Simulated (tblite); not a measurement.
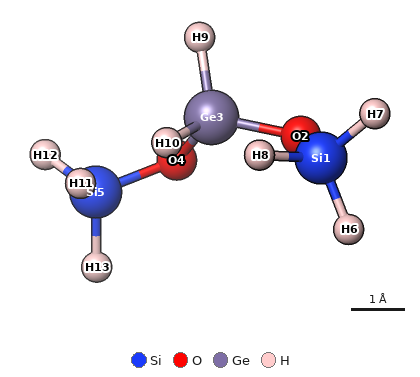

Figure 1. The structure as given in the input (ball-and-stick view, seen at a tilt; atoms are numbered from 1 in the order of the input). Sticks mark near contacts. Bond lengths as drawn: Ge–H 1.55 to 1.56 Å, Ge–O 1.76 to 1.81 Å, H–Si 1.46 to 1.49 Å and O–Si 1.70 to 1.71 Å.

GeSi2H8O2: geometry relaxation (part 1 of 2)

System: GeSi2H8O2.
Method: GFN2-xTB geometry optimisation, gas phase (tblite 0.8.0).

### Log
```
step      E/eV     max force
  0    -482.18263    2.171
  1    -482.33518    1.486
  2    -482.47654    1.036
  3    -482.52795    0.793
  4    -482.62651    0.489
  5    -482.64916    0.558
  6    -482.72113    0.671
  7    -482.75345    0.561
  8    -482.79047    0.501
  9    -482.82146    0.439
 10    -482.86204    0.522
 11    -482.90289    0.691
 12    -482.95517    0.619
 13    -483.00613    0.455
 14    -483.03098    0.328
 15    -483.04463    0.302
 16    -483.06074    0.361
 17    -483.07996    0.400
 18    -483.10664    0.513
 19    -483.13569    0.572
 20    -483.15714    0.352
 21    -483.16708    0.241
 22    -483.17230    0.188
 23    -483.17874    0.243
 24    -483.18499    0.332
 25    -483.19232    0.237
 26    -483.19612    0.128
 27    -483.19865    0.091
 28    -483.20021    0.116
 29    -483.20383    0.160
 30    -483.20653    0.145
 31    -483.20858    0.109
 32    -483.20968    0.096
 33    -483.21068    0.099
 34    -483.21169    0.107
 35    -483.21277    0.107
 36    -483.21379    0.105
 37    -483.21460    0.106
 38    -483.21517    0.084
 39    -483.21556    0.052
 40    -483.21579    0.040
 41    -483.21608    0.053
 42    -483.21649    0.088
 43    -483.21702    0.106
 44    -483.21747    0.080
 45    -483.21773    0.036
 46    -483.21790    0.039
 47    -483.21811    0.049
 48    -483.21843    0.077
 49    -483.21892    0.086
 50    -483.21953    0.076
 51    -483.22018    0.080
 52    -483.22064    0.088
 53    -483.22087    0.101
 54    -483.22166    0.059
 55    -483.22218    0.052
 56    -483.22290    0.083
 57    -483.22376    0.107
 58    -483.22484    0.204
 59    -483.22767    0.145
 60    -483.22956    0.177
 61    -483.23073    0.186
 62    -483.23220    0.087
 63    -483.23274    0.089
 64    -483.23393    0.099
 65    -483.23609    0.123
 66    -483.23737    0.191
 67    -483.23898    0.174
 68    -483.24079    0.138
 69    -483.24163    0.057
 70    -483.24213    0.055
 71    -483.24291    0.051
 72    -483.24333    0.052
 73    -483.24416    0.064
 74    -483.24506    0.072
 75    -483.24626    0.075
 76    -483.24737    0.076
 77    -483.24832    0.067
 78    -483.24911    0.104
 79    -483.25017    0.103
 80    -483.25189    0.100
 81    -483.25509    0.155
 82    -483.25713    0.198
 83    -483.25893    0.143
 84    -483.26105    0.145
 85    -483.26382    0.142
 86    -483.26703    0.146
 87    -483.26954    0.152
 88    -483.27225    0.169
 89    -483.27544    0.191
 90    -483.27881    0.248
 91    -483.28289    0.224
 92    -483.28689    0.138
 93    -483.28930    0.128
 94    -483.29095    0.149
 95    -483.29396    0.176
 96    -483.29675    0.153
 97    -483.29870    0.229
 98    -483.30176    0.157
 99    -483.30416    0.098
100    -483.30766    0.187
101    -483.31000    0.209
102    -483.31297    0.234
103    -483.31489    0.167
104    -483.31712    0.192
105    -483.31958    0.127
106    -483.32171    0.049
107    -483.32237    0.045
108    -483.32259    0.042
109    -483.32278    0.047
110    -483.32298    0.029
111    -483.32324    0.038
112    -483.32350    0.052
113    -483.32380    0.056
114    -483.32400    0.038
115    -483.32410    0.019
116    -483.32415    0.015
117    -483.32420    0.017
118    -483.32424    0.016
119    -483.32428    0.016
120    -483.32433    0.019
121    -483.32438    0.019
122    -483.32442    0.018
123    -483.32446    0.017
124    -483.32449    0.019
125    -483.32454    0.018
126    -483.32459    0.030
127    -483.32466    0.031
128    -483.32476    0.024
129    -483.32486    0.025
130    -483.32496    0.024
131    -483.32506    0.031
132    -483.32516    0.025
133    -483.32529    0.025
134    -483.32542    0.027
135    -483.32559    0.042
136    -483.32580    0.051
137    -483.32601    0.036
138    -483.32618    0.033
139    -483.32633    0.032
140    -483.32644    0.034
141    -483.32659    0.033
142    -483.32676    0.026
143    -483.32687    0.020
144    -483.32695    0.021
145    -483.32704    0.022
146    -483.32715    0.027
147    -483.32729    0.030
148    -483.32743    0.032
149    -483.32755    0.031
150    -483.32766    0.034
151    -483.32778    0.035
152    -483.32795    0.046
153    -483.32819    0.070
154    -483.32861    0.091
155    -483.32930    0.098
156    -483.33030    0.097
157    -483.33141    0.103
158    -483.33243    0.105
159    -483.32754    0.310
160    -483.33379    0.114
161    -483.33443    0.116
162    -483.33633    0.132
163    -483.33729    0.083
164    -483.33816    0.063
165    -483.33856    0.046
166    -483.33884    0.037
167    -483.33898    0.026
168    -483.33906    0.035
169    -483.33915    0.027
170    -483.33929    0.029
171    -483.33946    0.038
172    -483.33964    0.036
173    -483.33974    0.021
174    -483.33978    0.016
175    -483.33981    0.015
176    -483.33985    0.015
177    -483.33989    0.015
178    -483.33993    0.015
179    -483.33997    0.014
180    -483.34000    0.012
181    -483.34003    0.014
182    -483.34005    0.016
183    -483.34007    0.015
184    -483.34010    0.012
185    -483.34012    0.014
186    -483.34016    0.018
187    -483.34021    0.024
188    -483.34028    0.028
189    -483.34039    0.028
190    -483.34054    0.032
191    -483.34070    0.036
192    -483.34086    0.042
193    -483.34103    0.047
194    -483.34120    0.047
195    -483.34131    0.030
196    -483.34141    0.040
197    -483.34149    0.022
198    -483.34156    0.013
199    -483.34162    0.022
200    -483.34168    0.022
201    -483.34168    0.022
202    -483.34216    0.030
203    -483.34226    0.007
```

### Trajectory as extended XYZ (Å, eV, eV/Å), 17 of the 27 frames kept, from step=0 to step=203
```
13
Properties=species:S:1:pos:R:3:forces:R:3 step=0 energy=-482.18263
Si   -2.6357    0.1492    0.0541    0.1520  -0.2460  -0.4570
O    -1.4033   -0.9345   -0.3786   -0.7070   1.1490   0.8760
Ge    0.0432   -0.8297    0.6218    0.4620  -0.9030   0.1190
O     1.5655   -0.7969   -0.3485    0.0020   1.5920   1.4750
Si    2.5846    0.3856    0.3585    0.4120  -0.8000  -1.4550
H    -2.8752    1.0432   -1.0761    0.2450  -0.0730  -0.1240
H    -3.9145   -0.4915    0.3591    0.2670  -0.3950  -0.0010
H    -2.2823    0.9615    1.2345    0.0000  -0.1230  -0.1200
H     0.1885   -2.0858    1.5437   -0.2030   0.3710  -0.4540
H     0.0277    0.4662    1.4653   -0.3580  -0.4210  -0.2110
H     1.9116    1.1296    1.4209    0.3170   0.1290   0.0050
H     3.7670   -0.3360    0.8504   -0.2810  -0.0140   0.0360
H     3.0004    1.2658   -0.7660   -0.3060  -0.2680   0.3110
13
Properties=species:S:1:pos:R:3:forces:R:3 step=16 energy=-483.06074
Si   -2.7124    0.2109   -0.0095   -0.2660   0.1250  -0.0880
O    -1.3605   -0.6793   -0.1022   -0.0720   0.0820  -0.1830
Ge   -0.0238   -0.8514    0.9322    0.1880  -0.0700  -0.1120
O     1.3516   -0.3683    0.0212    0.0290   0.0170   0.0680
Si    2.7245    0.4663    0.2738    0.3060  -0.0080  -0.0830
H    -2.7565    0.9503   -1.2654   -0.0770  -0.0210  -0.0540
H    -3.7059   -0.8396    0.1980   -0.1890   0.1380  -0.0160
H    -2.6666    1.1662    1.1149   -0.0410  -0.1100  -0.0460
H     0.0196   -2.3161    1.1772    0.1740  -0.1080   0.1920
H    -0.2073    0.1718    1.9979    0.0560  -0.0460   0.3530
H     2.6045    1.4498    1.3595   -0.0850  -0.0270  -0.0440
H     3.7279   -0.5323    0.6585    0.0070   0.0440  -0.0210
H     2.9823    1.0982   -1.0173   -0.0300  -0.0150   0.0310
13
Properties=species:S:1:pos:R:3:forces:R:3 step=24 energy=-483.18499
Si   -2.7927    0.2310   -0.0873   -0.0400   0.0510   0.0540
O    -1.3279   -0.4758    0.0066   -0.1990   0.0350  -0.0040
Ge   -0.0365   -0.8441    1.0620    0.2320  -0.2240   0.0800
O     1.3258   -0.1503    0.2721    0.1030  -0.0190   0.0910
Si    2.8235    0.5001    0.2410   -0.1680  -0.1660  -0.0410
H    -2.8058    0.8847   -1.3935   -0.0100  -0.0620   0.0100
H    -3.7723   -0.8485    0.0826    0.0250   0.0610  -0.0600
H    -2.9300    1.2034    1.0056   -0.0380  -0.0060  -0.0350
H     0.0839   -2.3635    1.0829    0.0480   0.3080  -0.0250
H    -0.2242   -0.1687    2.4077    0.0040  -0.0560  -0.1250
H     2.8943    1.5530    1.2526    0.0230   0.0330   0.0240
H     3.7556   -0.5900    0.5280    0.0640   0.0040   0.0530
H     2.9839    0.9953   -1.1213   -0.0440   0.0410  -0.0210
13
Properties=species:S:1:pos:R:3:forces:R:3 step=40 energy=-483.21579
Si   -2.8399    0.2526   -0.0985   -0.0070   0.0260   0.0040
O    -1.3643   -0.3785    0.1725   -0.0140  -0.0180  -0.0190
Ge   -0.0217   -0.8529    1.1297   -0.0040  -0.0230   0.0040
O     1.3473   -0.0639    0.4688    0.0050   0.0060   0.0000
Si    2.8571    0.4910    0.2307    0.0100   0.0140  -0.0010
H    -2.7811    0.8242   -1.4407    0.0380  -0.0090  -0.0100
H    -3.7969   -0.8530   -0.0044    0.0280  -0.0010   0.0090
H    -3.1246    1.2693    0.9174   -0.0050   0.0010   0.0020
H     0.1611   -2.3313    0.9295   -0.0190   0.0290   0.0050
H    -0.2300   -0.3467    2.5313    0.0230  -0.0180   0.0140
H     3.0827    1.5902    1.1714   -0.0190   0.0010   0.0040
H     3.7929   -0.6064    0.4923   -0.0210   0.0000  -0.0060
H     2.8947    0.9321   -1.1610   -0.0140  -0.0060  -0.0070
13
Properties=species:S:1:pos:R:3:forces:R:3 step=48 energy=-483.21843
Si   -2.8428    0.2634   -0.1079    0.0350  -0.0240   0.0030
O    -1.3720   -0.3509    0.2255    0.0080   0.0230   0.0220
Ge   -0.0179   -0.8526    1.1538   -0.0650  -0.0410  -0.0060
O     1.3439   -0.0173    0.5415    0.0050   0.0130  -0.0100
Si    2.8533    0.4971    0.2266    0.0160  -0.0060  -0.0130
H    -2.7297    0.8055   -1.4606    0.0040  -0.0080   0.0260
H    -3.7812   -0.8584   -0.0167    0.0100   0.0110  -0.0180
H    -3.1875    1.2885    0.8812    0.0290   0.0060  -0.0140
H     0.1593   -2.3181    0.8777    0.0090   0.0040   0.0000
H    -0.2105   -0.4255    2.5824   -0.0030   0.0030   0.0140
H     3.1277    1.6038    1.1427   -0.0170   0.0230   0.0040
H     3.7798   -0.6117    0.4686   -0.0120  -0.0180   0.0060
H     2.8549    0.9028   -1.1759   -0.0180   0.0150  -0.0150
13
Properties=species:S:1:pos:R:3:forces:R:3 step=64 energy=-483.23393
Si   -2.7329    0.3087   -0.1441    0.0550  -0.0310   0.0520
O    -1.4076   -0.1372    0.6917   -0.0490  -0.0150  -0.0320
Ge    0.0085   -0.8934    1.2891   -0.0510  -0.0010   0.0150
O     1.3172    0.1618    0.9522   -0.0090   0.0470  -0.0150
Si    2.7118    0.5176    0.1959    0.0300   0.0040  -0.0220
H    -2.3423    0.6902   -1.5035    0.0200  -0.0100   0.0430
H    -3.6304   -0.8498   -0.1555    0.0090   0.0020  -0.0210
H    -3.3037    1.4201    0.6152    0.0240   0.0100  -0.0190
H     0.2188   -2.2013    0.5672   -0.0390   0.0280   0.0180
H    -0.1025   -0.9152    2.7837   -0.0430  -0.0220  -0.0050
H     3.2023    1.6927    0.9119   -0.0130  -0.0140  -0.0030
H     3.5744   -0.6541    0.3576    0.0920   0.0110  -0.0350
H     2.4637    0.7864   -1.2226   -0.0260  -0.0080   0.0220
13
Properties=species:S:1:pos:R:3:forces:R:3 step=80 energy=-483.25189
Si   -2.5648    0.3307   -0.1441    0.0230   0.0460   0.0790
O    -1.4678   -0.1052    0.9770    0.0580  -0.0500   0.0330
Ge   -0.0194   -0.9336    1.3798    0.0280   0.0100  -0.0190
O     1.2982    0.1451    1.1077   -0.0600  -0.0470   0.0090
Si    2.5561    0.5408    0.1508    0.0080  -0.0940   0.0330
H    -1.9024    0.5980   -1.4192    0.0000   0.0470  -0.0630
H    -3.4857   -0.7983   -0.2793   -0.0460  -0.0030  -0.0160
H    -3.1673    1.5122    0.4677   -0.0290  -0.0050  -0.0660
H     0.1411   -2.1189    0.4639   -0.0120  -0.0380   0.0410
H    -0.0966   -1.1657    2.8552    0.0260   0.0100  -0.0010
H     3.0676    1.7452    0.7885    0.0110   0.0760   0.0030
H     3.5094   -0.5739    0.2197   -0.0050   0.0430  -0.0510
H     2.1090    0.7502   -1.2287   -0.0020   0.0060   0.0190
```

Time and hardware: the GFN2-xTB geometry optimisation behind this (13 atoms in its input) needed 4.5 s of wall time on one thread of Arm Neoverse V1. The host was shared with other jobs, which can slow a run.
